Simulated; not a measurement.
# Layer-resolved density of states of 1T-SbTeI monolayer

The density of states of 1T-SbTeI monolayer, projected onto the atoms of each layer (PBE-D3(BJ), 30 × 30 k-points in the plane). Symbols along the top name the layers, the dashed line is the valence edge. The brightest or darkest 1 % of values share one colour.

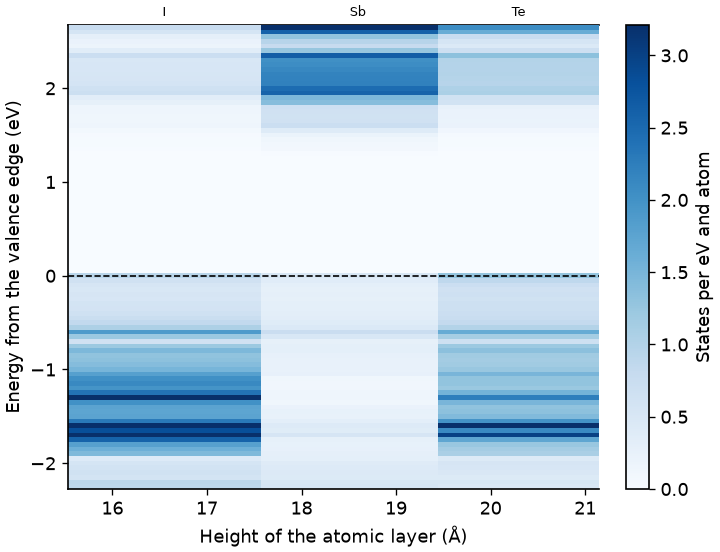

On this mesh of k-points the gap is 1.27 eV, and no layer has states in it. In the top 1 eV of the valence band several layers, among them the Te one at 20.3 Å, have the most states per atom (0.91 per eV), in the lowest 1 eV of the conduction band the Sb layer at 18.6 Å (1.09). Only some of the empty bands were computed, so the map stops below the last of them and may lack states near its top. Spin–orbit coupling is left out. The sheet is a model: the run doesn't tell whether it can be made.

The run (SCF, bands and DOS, PBE-D3(BJ), SbTeI, 3 atoms, k-mesh 30×30×1, cutoff 420 eV) took 42 s on 4 threads of Intel Xeon Platinum 8488C (Sapphire Rapids), shared host.
